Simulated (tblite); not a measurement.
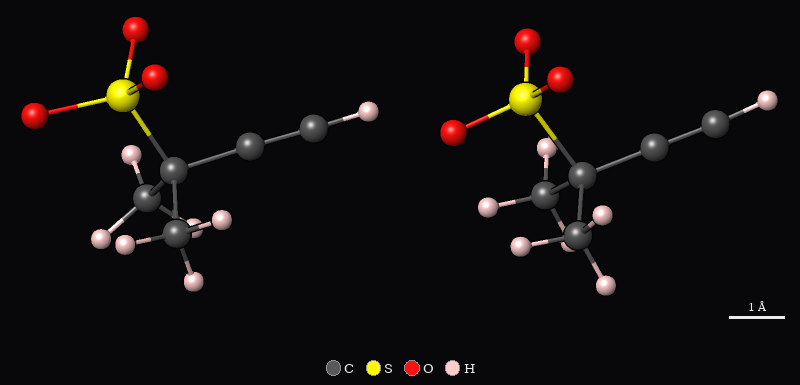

Two geometries of C5H7O3S (charge −1), drawn at one scale. One is the start of a relaxation, the other its converged end. A ball-and-stick model, seen at a tilt.

All numbers below come from tblite, GFN2-xTB geometry optimisation, gas phase. 

### Which geometry has the lower energy?

The right one is the relaxed one. The largest move after the best rigid fit is that of an H atom, 0.63 Å. By element the largest moves are H 0.63 Å, O 0.47 Å, C 0.19 Å, S 0.09 Å. Near-neighbour distances that change, for instance: O–S 1.677 → 1.463 Å, C–S 1.769 → 1.877 Å, O–S 1.531 → 1.458 Å, C–C 1.477 → 1.426 Å. Among the angles between lasting bonds that change: C–S–O 112.9° → 103.2°, C–C–S 113.5° → 104.3°, C–C–H 104.2° → 112.3°. Among other motions, groups turn about C–C by about 25°. After 70 geometry steps the energy has fallen by 1.664 eV.

Time and hardware: the GFN2-xTB geometry optimisation behind this (16 atoms in its input) took 0.5 s (wall time) on one thread of Arm Neoverse V1, with a peak memory of 0.18 GiB. The host was shared with other jobs, which can slow a run.
